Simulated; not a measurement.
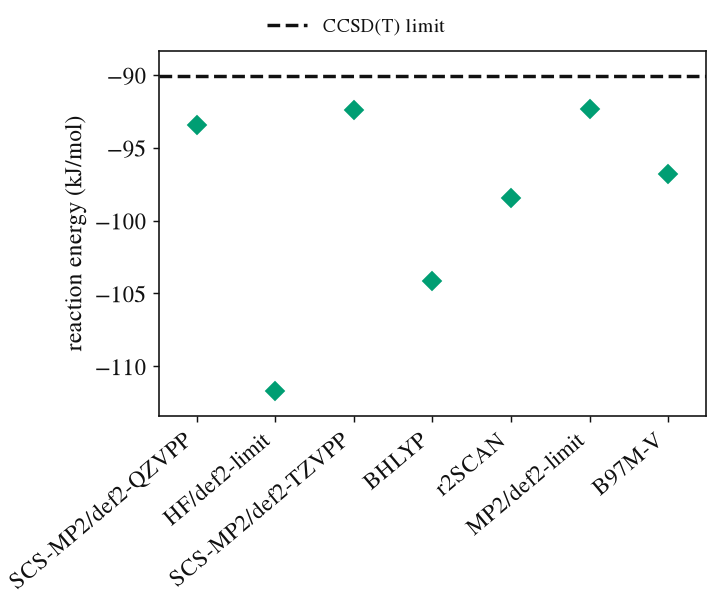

Electronic reaction energy of CH₃Cl₃Ge (Cl[CH2][GeH]([Cl])[Cl]) + HBr (Br) → GeHBrCl₂ ([Cl][GeH]([Cl])[Br]) + CH₃Cl (CCl) (SMILES in brackets) at several levels (functionals in def2-TZVPP unless a basis is named), isolated molecules at PBE0-D4 triple-zeta geometries, minima by their frequencies, no zero-point or thermal terms. The line is frozen-core CCSD(T) at the basis limit (MP2 extrapolated from triple and quadruple zeta, plus CCSD(T) less MP2 in a smaller set). No dispersion term is added to BHLYP and r2SCAN. The distance of SCS-MP2/def2-QZVPP and SCS-MP2/def2-TZVPP to the limit includes basis error.

Q: What range do the values span, the line included?

A: From −111.7 kJ/mol (HF/def2-limit) to −90.1 kJ/mol (CCSD(T) limit).

Q: What do zero-point energy and temperature add?

A: Zero-point change 11.3 kJ/mol; at 298.15 K and 1 bar the CCSD(T) limit plus thermal terms gives an enthalpy of reaction of −80.7 and a free energy of −83.3 kJ/mol (harmonic PBE0-D4 modes, ideal gas).

Known limits of this run: no scalar relativity up to krypton; outer-core shells are correlated without core-valence functions, which makes the correlated values less sure; one conformer of each flexible molecule.
